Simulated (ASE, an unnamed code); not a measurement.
## AlP(110)/C(100) interface (210 atoms): geometry optimisation

How does AlP(110)/C(100) interface (210 atoms) relax, and what do bonds, charges and levels look like afterwards?

Calculated with the unnamed code; Kohn-Sham DFT, revPBE, PAW (set soft_2), plane waves.

### 1. Set-up

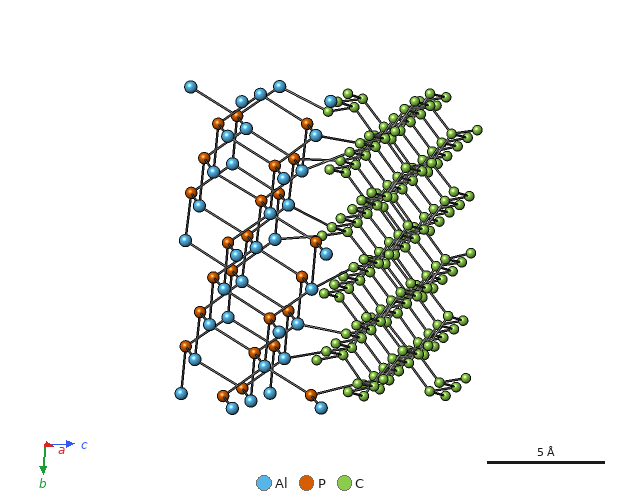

Start, viewed from the side, with the c axis across the page; aluminium blue, phosphorus orange, carbon green. Bonds to atoms that aren't drawn are left out. Some periodic images of atoms are drawn too.

The cell holds 210 atoms: 24 Al, 24 P and 162 C. Its edges and angles: a = 12.836 Å, b = 13.482 Å, c = 22.293 Å, α = 90.0°, β = 90.0°, γ = 100.3°. It derives from AlP and C. Zinc-blende AlP(110), 3 repeat layers, 8 surface cells, strained +0.19 and +0.75 %; diamond-structure C(100), 3 layers, 27 cells, -0.19 and -0.74 %; outer planes 1.97 Å apart, 12 Å of vacuum above; not relaxed, displaced by a Gaussian of 0.02 Å. Regions: AlP, 48 atoms (24 Al and 24 P); C, 162 atoms (162 C). Vacuum lies along c.

What the set-up can't give: The host structure and its lattice constant were typed by rule, without a check against the phase diagram. The main run has no spin polarisation, so any moments at edges, vacancies or dangling bonds can't form in it. The Brillouin zone is sampled at Γ only, in a cell whose shortest periodic width is 13 Å.

### 2. Single point at the start

A single point comes first, to see the forces before anything moves.

Contents of input.yaml:

```yaml
crystal:
  lattice:
    - [12.8364, 0.0, 0.0]
    - [-2.40095, 13.26659, 0.0]
    - [0.0, 0.0, 22.29349]
  atoms:
    - { symbol: Al, position: [0.00088, 5.0e-05, 0.26899] }
    - { symbol: P, position: [0.06172, 0.34261, 0.2703] }
    - { symbol: Al, position: [0.99935, 0.25206, 0.35543] }
    - { symbol: P, position: [0.05993, 0.09299, 0.35522] }
    - { symbol: Al, position: [0.00017, 0.00144, 0.44243] }
    - { symbol: P, position: [0.06417, 0.34734, 0.44096] }
    - { symbol: Al, position: [0.00113, 0.50095, 0.26793] }
    - { symbol: P, position: [0.06494, 0.84303, 0.26851] }
    - { symbol: Al, position: [0.00153, 0.75274, 0.35564] }
    - { symbol: P, position: [0.06352, 0.59684, 0.35393] }
    - { symbol: Al, position: [0.00301, 0.49945, 0.44259] }
    - { symbol: P, position: [0.06182, 0.84379, 0.44158] }
    - { symbol: Al, position: [0.24982, 0.37589, 0.26794] }
    - { symbol: P, position: [0.3132, 0.71917, 0.26942] }
    - { symbol: Al, position: [0.25281, 0.62376, 0.3554] }
    - { symbol: P, position: [0.31407, 0.47163, 0.35696] }
    - { symbol: Al, position: [0.2527, 0.37554, 0.44133] }
    - { symbol: P, position: [0.31426, 0.71774, 0.44137] }
    - { symbol: Al, position: [0.24944, 0.87685, 0.26857] }
    - { symbol: P, position: [0.31172, 0.21711, 0.26836] }
    - { symbol: Al, position: [0.25, 0.12511, 0.35476] }
    - { symbol: P, position: [0.31136, 0.96908, 0.35649] }
    - { symbol: Al, position: [0.25204, 0.87626, 0.44277] }
    - { symbol: P, position: [0.31545, 0.22158, 0.44324] }
    - { symbol: Al, position: [0.50502, 0.25345, 0.26811] }
    - { symbol: P, position: [0.56193, 0.59416, 0.26819] }
    - { symbol: Al, position: [0.50072, 0.50082, 0.35617] }
    - { symbol: P, position: [0.56372, 0.34576, 0.35692] }
    - { symbol: Al, position: [0.50095, 0.25222, 0.44075] }
    - { symbol: P, position: [0.56306, 0.59459, 0.44083] }
    - { symbol: Al, position: [0.49908, 0.75114, 0.27001] }
    - { symbol: P, position: [0.56251, 0.09289, 0.26845] }
    [... 172 atom lines left out ...]
    - { symbol: C, position: [0.15674, 0.26552, 0.52902] }
    - { symbol: C, position: [0.98922, 0.10159, 0.57052] }
    - { symbol: C, position: [0.0276, 0.19145, 0.61151] }
    - { symbol: C, position: [0.11843, 0.17003, 0.65144] }
    - { symbol: C, position: [0.08295, 0.07975, 0.69043] }
    - { symbol: C, position: [0.06575, 0.282, 0.73017] }
kpoints:
  mp_grid: { grid: [1, 1, 1] }
hamiltonian:
  xc: revpbe
scf:
  occupations: { method: fermi_dirac, width: 0.05 }
output:
  forces: true
  populations: true
  dos:
    method: { smearing: { sigma: 0.15 } }
    de: 0.1
    projected:
      site_lists:
        Al: [Al]
        C: [C]
        P: [P]
        AlP: [0, 1, 2, 3, 4, 5, 6, 7, 8, 9, 10, 11, 12, 13, 14, 15, 16, 17, 18, 19, 20, 21, 22, 23, 24, 25, 26, 27, 28, 29, 30, 31, 32, 33, 34, 35, 36, 37, 38, 39, 40, 41, 42, 43, 44, 45, 46, 47]
  eigenvalues: true
```

Run with:

```sh
$ dft run input.yaml --threads 4 --pin off --max-ram 8192MiB --backend cpu --events-out ev --progress --plain --runs-dir out
```

Numbers of over 12 decimals in the logs are rounded to 6 here.

The log of the run:

```text
Engine: dft, x86_64-unknown-linux-gnu
Pseudopotentials: kind: paw
Pseudopotential: Al, paw, valence charge 3, recommended cutoff 420 eV (normal), Al.paw
Pseudopotential: P, paw, valence charge 5, recommended cutoff 420 eV (normal), P.paw
Pseudopotential: C, paw, valence charge 4, recommended cutoff 420 eV (normal), C.paw
[... 5 lines on functional and potentials left out ...]
Crystal: 210 atoms, lattice volume = 3796.476 Å³
Basis set: ecut = 420 eV, 74269 PW (Γ), exchange–correlation on 180×192×300 points (8 copies of the dense FFT grid, shifted against one another)
Bands: 630, of which v1, the nominal top of the filled ones, is band 420 counted from 1 (419 counted from 0)
Symmetry: 1 space group operations
Space group: P1 (ITA 1), of the structure as read, at distance tolerance 1.6e-4 Å
k-points: 1
[... 10 lines on functional and potentials left out ...]
Initial density: superposition of atomic densities (neutral atoms: chi_scale 0, normalization atom), corrected by the library's trained network
Initial wavefunctions: pseudopotential atomic-orbital guess
Functional: x = revpbe(κ = 1.245, μ = 0.219515), c = pbe(β = 0.066725)
SCF iter   1: F=—  HF=-71778.110903 eV  |F-HF|=—  |Δ(HF+E_count)|=         —  Δρ=2.30e-2  dr2=3.19e2  ethr=1.77e-3  ⟨swp⟩=7.0  Hψ=3266  notcnv=0  defer=155
preconditioner: auto → LDOS  [metal: Δε(μ)=0.017 eV  Ē_g=12.358 eV  σ=0.050 eV  W_gap=0.08  n_scr=618 (ndim 8)  ℏωp=17.5 eV  f_vac=0.396  D(μ)=69.72/eV (n_scr^D=384)  β→1.0]
SCF iter   2: F=—  HF=-71770.826335 eV  |F-HF|=—  |Δ(HF+E_count)|=    7.28e0  Δρ=7.36e-3  dr2=8.43e0  ethr=1.77e-3  ⟨swp⟩=3.0  Hψ=1042  notcnv=0  defer=178
SCF iter   3: F=—  HF=-71770.520673 eV  |F-HF|=—  |Δ(HF+E_count)|=   3.06e-1  Δρ=3.99e-3  dr2=1.69e0  ethr=1.00e-3  ⟨swp⟩=2.0  Hψ=770  notcnv=0  defer=178
SCF iter   4: F=—  HF=-71770.290113 eV  |F-HF|=—  |Δ(HF+E_count)|=   2.31e-1  Δρ=1.54e-3  dr2=3.05e-1  ethr=2.01e-4  ⟨swp⟩=3.0  Hψ=1057  notcnv=0  defer=173
SCF iter   5: F=—  HF=-71770.247057 eV  |F-HF|=—  |Δ(HF+E_count)|=   4.31e-2  Δρ=7.22e-4  dr2=7.50e-2  ethr=3.63e-5  ⟨swp⟩=3.0  Hψ=896  notcnv=0  defer=173
SCF iter   6: F=—  HF=-71770.240185 eV  |F-HF|=—  |Δ(HF+E_count)|=   6.87e-3  Δρ=3.50e-4  dr2=1.17e-2  ethr=8.93e-6  ⟨swp⟩=3.0  Hψ=895  notcnv=0  defer=173
SCF iter   7: F=—  HF=-71770.239546 eV  |F-HF|=—  |Δ(HF+E_count)|=   6.39e-4  Δρ=1.44e-4  dr2=1.84e-3  ethr=1.39e-6  ⟨swp⟩=2.0  Hψ=639  notcnv=0  defer=173
SCF iter   8: F=—  HF=-71770.239647 eV  |F-HF|=—  |Δ(HF+E_count)|=   1.01e-4  Δρ=6.88e-5  dr2=4.08e-4  ethr=2.19e-7  ⟨swp⟩=2.0  Hψ=880  notcnv=0  defer=173
SCF iter   9: F=—  HF=-71770.239679 eV  |F-HF|=—  |Δ(HF+E_count)|=   3.12e-5  Δρ=3.55e-5  dr2=1.16e-4  ethr=4.85e-8  ⟨swp⟩=3.0  Hψ=753  notcnv=0  defer=173
SCF iter  10: F=—  HF=-71770.239671 eV  |F-HF|=—  |Δ(HF+E_count)|=   7.91e-6  Δρ=1.77e-5  dr2=2.43e-5  ethr=1.39e-8  ⟨swp⟩=2.0  Hψ=655  notcnv=0  defer=173
SCF iter  11: F=—  HF=-71770.238417 eV  |F-HF|=—  |Δ(HF+E_count)|=   1.25e-3  Δρ=9.64e-6  dr2=6.70e-6  ethr=2.89e-9  ⟨swp⟩=3.0  Hψ=972  notcnv=0  defer=173
SCF iter  12: F=—  HF=-71770.238419 eV  |F-HF|=—  |Δ(HF+E_count)|=   2.15e-6  Δρ=5.17e-6  dr2=1.94e-6  ethr=7.97e-10  ⟨swp⟩=2.0  Hψ=857  notcnv=0  defer=173
SCF iter  13: F=—  HF=-71770.238420 eV  |F-HF|=—  |Δ(HF+E_count)|=   3.08e-7  Δρ=2.84e-6  dr2=6.98e-7  ethr=2.31e-10  ⟨swp⟩=2.0  Hψ=857  notcnv=0  defer=173
SCF iter  14: F=—  HF=-71770.238420 eV  |F-HF|=—  |Δ(HF+E_count)|=   2.61e-7  Δρ=1.41e-6  dr2=1.89e-7  ethr=8.31e-11  ⟨swp⟩=3.0  Hψ=872  notcnv=0  defer=173
SCF iter  15: F=-71770.238420 eV  HF=-71770.238420 eV  |F-HF|=7.38e-9  |Δ(HF+E_count)|=   9.11e-8  Δρ=5.81e-7  dr2=2.72e-8  ethr=1.19e-11  ⟨swp⟩=30.0  Hψ=5623  notcnv=0
SCF 1 converged in 15 iterations: F = -71770.238420 eV  dr2 = 2.72e-8
  greatest PAW one-centre occupation: 0.795 electrons in one spin orbital (limit 2), on the P atom at site 35 (counted from 0), in its partial waves of l = 0
SCF converged after 15 iterations
Free energy (F): -71770.238420 eV
Harris-Foulkes:  -71770.238420 eV  (|F-HF|=7.38e-9)
Internal energy: -71769.877720 eV  (E = F + TS)
E sigma→0 (E₀):  -71770.058070 eV
Entropy (-TS):   -0.360700 eV (-1.718 meV/atom)
Fermi energy:    1.811622 eV
--- Per-component energies (eV) ---
  E_band       = -4631.124185
  E_kinetic    = 16558.547067
  E_local      = -459891.219168  (includes V_loc(G=0)·N_el)
  E_nonlocal   = 5306.896253
  E_hartree    = 223147.164160
  E_xc         = -10140.542486
  E_vxc        = -11687.422690  (∫ρ·V_xc dr)
  E_paw        = -41133.019705  (= ΣΔE_a)
  E_vpaw       = -1212.274471  (= ΣTr[D̂ρ^β])
  E_aug_tail   = 0.001155  (compensation charges beyond the density's cutoff)
  E_ewald      = 194385.092152
  E_core_change = -2.797147  (= ΣΔE_core)
  E_smearing   = -0.360700  (= −TS)
  E_closure    = 0.000000  (closes the sum)
  Σ components = -71770.238420   (vs F -71770.238420, Δ=0.00e0)
--- Forces (eV/Å), atoms counted from 1 ---
  atom   1  Al    -0.35809280    -1.30014988     1.35487731
  atom   2  P      0.31071005     0.99122556    -1.57800203
  atom   3  Al     0.21702390    -0.19892809     0.70131430
  atom   4  P      0.55486966     0.96292963    -0.62100645
  atom   5  Al     0.85925174     0.37804610     1.44245576
  atom   6  P     -1.28976274    -1.08595792    -0.13059050
  atom   7  Al    -0.60219291    -1.35121947     1.48024684
  atom   8  P     -0.19761172     0.68349844    -1.25547887
  atom   9  Al    -0.51413067    -0.15749657     0.15624199
  atom  10  P      0.37480426     0.44117228    -0.09268074
  atom  11  Al     0.53233911     0.08449523     0.13097762
  atom  12  P     -1.32995752     0.80150743     0.10749455
  atom  13  Al    -0.45512489    -1.27415668     1.66850768
  atom  14  P      0.01616457     0.72515675    -1.17935061
[...]
atom 209  C     -0.17041844    -0.26001245     3.15859748
  atom 210  C     -1.05089536     0.02106780    -1.82553884
  max |Σ_I F_I| component: 3.15e-5 eV/Å
--- Band table (eV) ---
  k-point 0: bands = ["-18.8903", "-18.2600", "-18.2449", "-18.1788", [... 614 levels ...], "9.4465", "9.4655", "9.4914", "9.5078", "9.5323", "9.5507", "9.5549", "9.5910", "9.6178", "9.6424", "9.6575", "9.6808"]
--- Löwdin populations: 210 sites ---
  site symbol       q [e]
     0     Al      2.4333
     1      P      5.4199
     2     Al      2.6192
[...]
209      C      3.9988
  spilling = 0.007011 (of n_electrons = 840.000000)
```

The job ended after 66 s (4 threads of Intel Xeon 6975P-C (Granite Rapids), shared host; peak memory 5.6 GiB; 4.3 min of CPU time).

The column dr2 measures how far the density is from self-consistency, as an energy; F and HF (Harris–Foulkes) agree once it is small.

Read from the output:

- free energy: -71770.2384 eV
- free energy per atom: -341.7630 eV/atom
- SCF cycles: 15
- r.m.s. force component: 1.214 eV/Å
- longest force: 4.611 eV/Å
- Fermi energy: 1.812 eV
- levels partly filled by over 2 per cent: 8
- spilling of the projection: 0.007011

The r.m.s. force component of 1.2 eV/Å sets the starting point.

Neighbours are counted within 1.85 Å (C-C), 2.62 Å (C-Al), 2.23 Å (C-P), 2.83 Å (Al-P).

Length of the force by element and coordination:

```
element  coordination  atoms  mean length of the force (eV/Å)  spread  least  most
     Al           all     24                             1.48   0.746  0.260  2.61
     Al             3      8                             2.04   0.103   1.90  2.21
     Al             4     14                             1.07   0.709  0.260  2.56
     Al             5      2                             2.16   0.442   1.72  2.61
      C           all    162                             2.04   0.868  0.297  4.61
      C             2     40                             2.02   0.444  0.943  2.74
      C             3     14                             1.59   0.787  0.297  3.01
      C             4    108                             2.11   0.973  0.330  4.61
      P           all     24                             1.57   0.570  0.586  3.19
      P             3     12                             1.64   0.404   1.23  2.87
      P             4     12                             1.50   0.691  0.586  3.19
```

(Continued in part 2 of 3.)

[Logs are printed without paths, hosts, clocks, repeated set-up lines and the standing remarks that a program may print on its own settings, such as how far it seeks lower states.]

[Hosts, paths, dates, database ids (printed as entryN), source tags and the programs' standing remarks are cut or masked in the printed files.]
